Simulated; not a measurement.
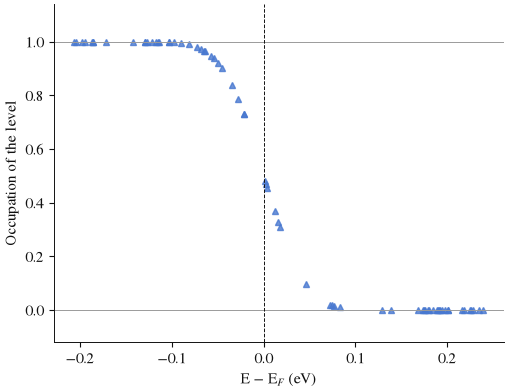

Occupations of the one-electron levels of the k mesh against their energy, from a run on CmSe2, space group P-3m1 (No. 164), 3 atoms in the cell, with the program.

Q: Name the smearing function and its width.

A: Gaussian smearing with a width of 0.05 eV. The occupations stay between 0 and 1 and die off fast, as an error function; the slope at the Fermi level is 1/(√π × width).

Cost: the run behind this (3 atoms in its input) needed 28 s (wall time) on 2 threads of Arm Neoverse V1, with a peak memory of 0.93 GiB. The host was shared, and the program was a development build.
